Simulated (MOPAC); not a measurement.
# C2F6 (hexafluoroethane): MNDOD

Aim: the vertical ionisation energy of C2F6 (hexafluoroethane) at MNDOD, from 2 runs. 

The results are computed with MOPAC 23.2.5.

8 further runs of the same task are left out: 1 that didn't finish, 7 set aside as unsound or not needed.

## (1) The molecule

C2F6: 8 atoms, total charge 0, spin state singlet. As SMILES, `FC(F)(F)C(F)(F)F`. Geometry: optimised at MNDOD.

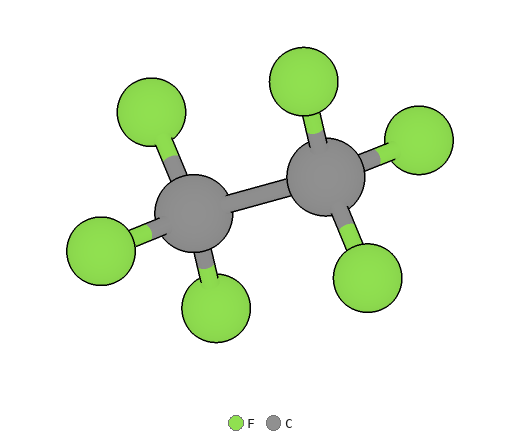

The structure, seen from a chosen angle (fluorine green, carbon grey).

## (2) The harmonic vibrations at MNDOD

File c2f6.mop:

```
mndod thermo(200,600,200) force aux(precision=9) threads=1
C2F6, MNDOD

F      1.135516 +1    -0.814383 +1     1.168007 +1
C      0.715758 +1    -0.434086 +1    -0.053290 +1
F      1.682538 +1     0.315401 +1    -0.615493 +1
F      0.551210 +1    -1.539337 +1    -0.804042 +1
C     -0.715392 +1     0.428222 +1     0.054059 +1
F     -0.553124 +1     1.528109 +1     0.813302 +1
F     -1.129755 +1     0.817459 +1    -1.166284 +1
F     -1.685157 +1    -0.324439 +1     0.606688 +1
```

Command:

```
mopac c2f6.mop
```

c2f6.out:

```text
MOPAC v23.2.5
MNDOD CALCULATION RESULTS
[...]
           Empirical Formula: C2 F6  =     8 atoms
      MOLECULAR POINT GROUP   :   D3d
[...]
 DIPOLE           X         Y         Z       TOTAL
 POINT-CHG.    -0.000    -0.001     0.001     0.001
 HYBRID        -0.000    -0.000    -0.000     0.000
 SUM           -0.000    -0.001     0.000     0.001
          GRADIENT NORM =   0.17114
[...]
          ZERO POINT ENERGY      21.356 KCAL/MOL
[...]
 FREQUENCY            50.77         C 2 -- F 3         +16.7% (277.1%)      0.0%
[...]
 FREQUENCY           236.67         C 2 -- C 5         +20.1% (104.4%)      0.0%
[...]
 FREQUENCY          1375.39         C 2 -- F 3         +14.3% ( 50.9%)     50.2%
[...]
 FREQUENCY          1393.19         C 2 -- C 5         +20.7% ( 66.6%)    100.0%
[...]
 FREQUENCY          1622.91         C 2 -- C 5         +19.2% ( 69.4%)      0.0%
[...]
 FREQUENCY          1627.28         C 2 -- C 5         +21.4% ( 75.7%)      0.0%
[...]
   TEMP. (K)   PARTITION FUNCTION   H.O.F.    ENTHALPY  HEAT CAPACITY ENTROPY
                                   KCAL/MOL   CAL/MOLE    CAL/K/MOL  CAL/K/MOL
 298.00  VIB.     0.2249D+02                  2309.8472    15.9610    13.9375
         ROT.     0.5198D+05                   888.3052     2.9809    24.5598
         INT.     0.1169D+07                  3198.1524    18.9418    38.4974
         TRA.     0.1568D+28                  1480.5087     4.9681    40.6761
         TOT.                     -299.607    4678.6611    23.9100    79.1735
 200.00  VIB.     0.6422D+01                   975.9008    11.0010     8.5752
         ROT.     0.2858D+05                   596.1780     2.9809    23.3711
[...]
           FORCE CONSTANT IN CARTESIAN COORDINATES (Millidynes/A)
    ATOM   CHEMICAL       X               Y               Z
   NUMBER   SYMBOL  FORCE CONSTANT  FORCE CONSTANT  FORCE CONSTANT
      1       F       11.367280        1.280392        1.196335
      2       C       13.140319       12.596776       10.699391
      3       F        2.319130       10.327273        1.197603
      4       F        2.360274        3.235540        8.248193
      5       C       13.140319       12.596776       10.699391
      6       F        2.360274        3.235540        8.248193
      7       F       11.367280        1.280392        1.196335
      8       F        2.319130       10.327273        1.197603
[...]
 * JOB ENDED NORMALLY *
[...]
```

Wall time 0.06 s (1 thread of Arm Neoverse V1, shared host).

## (3) The doublet cation: a single-point energy at MNDOD

File calc.mop:

```
MNDOD CHARGE=1 DISP 1SCF DOUBLET UHF AUX(PRECISION=9) THREADS=1
C2F6 energy

F 1.135516 1 -0.814383 1 1.168007 1
C 0.715758 1 -0.434086 1 -0.053290 1
F 1.682538 1 0.315401 1 -0.615493 1
F 0.551210 1 -1.539337 1 -0.804042 1
C -0.715392 1 0.428222 1 0.054059 1
F -0.553124 1 1.528109 1 0.813302 1
F -1.129755 1 0.817459 1 -1.166284 1
F -1.685157 1 -0.324439 1 0.606688 1
```

Command:

```
mopac calc.mop
```

calc.out:

```text
MOPAC v23.2.5
MNDOD CALCULATION RESULTS
[...]
           Empirical Formula: C2 F6  =     8 atoms
      MOLECULAR POINT GROUP   :   D3d
[...]
     SCF FIELD WAS ACHIEVED
[...]
                              SUM =         29.26280 KCAL/MOL = FINAL HEAT OF FORMATION
          TOTAL ENERGY            =      -3119.57045 EV
          ELECTRONIC ENERGY       =      -9403.72228 EV
          CORE-CORE REPULSION     =       6284.15183 EV
          COSMO AREA              =        121.03 SQUARE ANGSTROMS
          COSMO VOLUME            =        110.64 CUBIC ANGSTROMS
          IONIZATION POTENTIAL    =         21.643200 EV
          ALPHA SOMO LUMO (EV)    =        -21.643 -8.640
          BETA  SOMO LUMO (EV)    =        -23.257-13.994
          NO. OF ALPHA ELECTRONS  =         25
          NO. OF BETA  ELECTRONS  =         24
          MOLECULAR WEIGHT        =        138.0124         POINT GROUP:  D3d
[...]
                             CARTESIAN COORDINATES
   1    F        1.135516000    -0.814383000     1.168007000
   2    C        0.715758000    -0.434086000    -0.053290000
   3    F        1.682538000     0.315401000    -0.615493000
   4    F        0.551210000    -1.539337000    -0.804042000
   5    C       -0.715392000     0.428222000     0.054059000
   6    F       -0.553124000     1.528109000     0.813302000
   7    F       -1.129755000     0.817459000    -1.166284000
   8    F       -1.685157000    -0.324439000     0.606688000
           Empirical Formula: C2 F6  =     8 atoms
      MOLECULAR POINT GROUP   :   D3d
[...]
              NET ATOMIC CHARGES AND DIPOLE CONTRIBUTIONS
  ATOM NO.   TYPE          CHARGE      No. of ELECS.   s-Pop       p-Pop
    1          F          -0.044737        7.0447     1.89865     5.14609
    2          C           0.634242        3.3658     1.16984     2.19592
    3          F          -0.044757        7.0448     1.89866     5.14610
    4          F          -0.044736        7.0447     1.89864     5.14610
    5          C           0.634210        3.3658     1.16986     2.19593
    6          F          -0.044751        7.0448     1.89867     5.14608
    7          F          -0.044745        7.0447     1.89866     5.14609
    8          F          -0.044727        7.0447     1.89864     5.14608
 DIPOLE           X         Y         Z       TOTAL
 POINT-CHG.    -0.000    -0.001     0.000     0.001
 HYBRID        -0.000    -0.000     0.000     0.000
 SUM           -0.000    -0.001     0.000     0.001
[...]
                    (S**2)  =    0.771948
[...]
 * JOB ENDED NORMALLY *
[...]
```

It took 0.04 s on 1 thread of Arm Neoverse V1, shared host.

## (4) What came out

Level: MNDOD.

| quantity | value |
| --- | --- |
| run 2, MNDOD: heat of formation | -299.6 kcal/mol |
| doublet cation: total energy | -114.64210 Eh |
| doublet cation: HOMO energy (over α and β) | -21.64 eV |
| doublet cation: heat of formation | 29.3 kcal/mol |
| doublet cation: ⟨S²⟩ | 0.772 |
| vertical ionisation energy (to the doublet cation) | 14.261 eV |

**Reading.** Removing an electron at fixed nuclei costs 14.26 eV (329 kcal/mol).
